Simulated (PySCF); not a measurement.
**F$_{2}$H$_{6}$N$_{2}$Zn: density, localisation and related maps**

The calculation's input:

```
{"job": {"kind": "inter", "xc": "wB97M-D3(BJ)", "basis": "def2-SVPD", "pairs": false}, "charge": 0, "multiplicity": 1, "parts": [{"atoms": "0-2", "charge": 0, "multiplicity": 1}, {"atoms": "3-6", "charge": 0, "multiplicity": 1}, {"atoms": "7-10", "charge": 0, "multiplicity": 1}]}
F     -0.399144     2.119972    -0.608573
Zn    -0.550083     0.323217    -0.204373
F      0.511967    -1.170778     0.034019
N     -1.478049     0.477477     1.693001
H     -1.376183     1.456044     1.957003
H     -2.454974     0.221683     1.804572
H     -0.929318    -0.092788     2.333798
N     -1.704936    -0.376358    -1.838600
H     -1.223868    -1.218977    -2.148841
H     -2.688883    -0.599090    -1.719373
H     -1.629107     0.331048    -2.567037
```

Launched as:

```sh
OMP_NUM_THREADS=1 python cluster_run.py task.json out
```

Geometry: PBE0-D3(BJ)/def2-SVPD.

Theory: wB97M-D3(BJ)/def2-SVPD, SCF density, gas phase in PySCF 2.14.0.

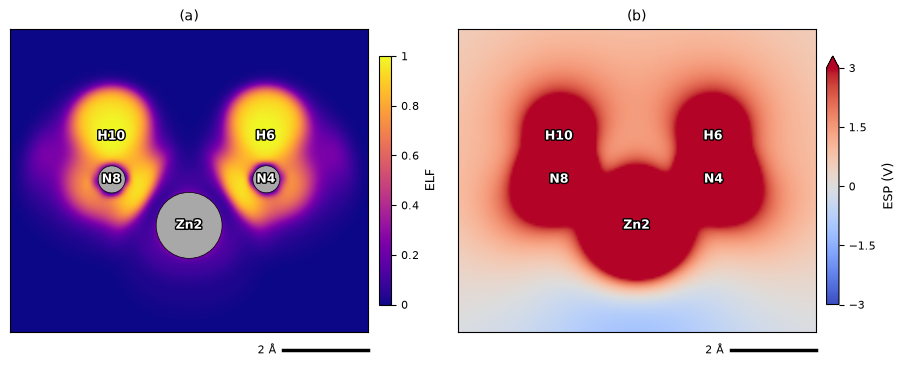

Figure 1. (a) ELF; (b) electrostatic potential on the plane of atoms N4, Zn2 and N8. Grey discs cover the atomic cores in the ELF map.

Describe what can be read from this map.

Answer. The plane passes through Zn, N and H nuclei.
Zn–N (2.12 Å): the ELF peaks at about 0.95 in the valence shell of N, 0.6 Å from its nucleus, and is about 0.20 at the midpoint.
N–H (1.02 Å): the ELF climbs to about 1 towards the hydrogen, as it does in any bond to H; an ordinary covalent bond to hydrogen.
In this plane, outside the dense part of the molecule, the potential is most negative (−1.1 V) near F1, which lies off the plane.

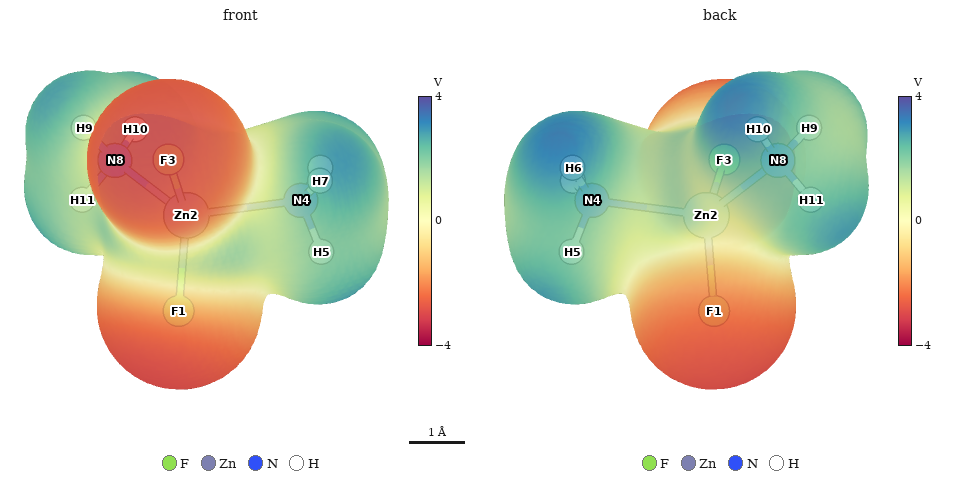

Figure 2. The electrostatic potential painted on the density surface at 0.004 e/bohr³, seen from the front and from behind; the colour scale runs from red (negative) to blue (positive).

Which sites attract a positive test charge, and which a negative one?

Answer. A positive charge is drawn to the negative regions and a negative charge to the positive ones. The most negative region (about −2.9 V) lies over F1 and F3, the most positive (about +3.3 V) over H6 and H10.

The PySCF run behind this (11 atoms in its input) needed 46 s of wall time on one thread of Intel Xeon 6975P-C, with a peak memory of 0.56 GiB. The host was shared with other jobs.
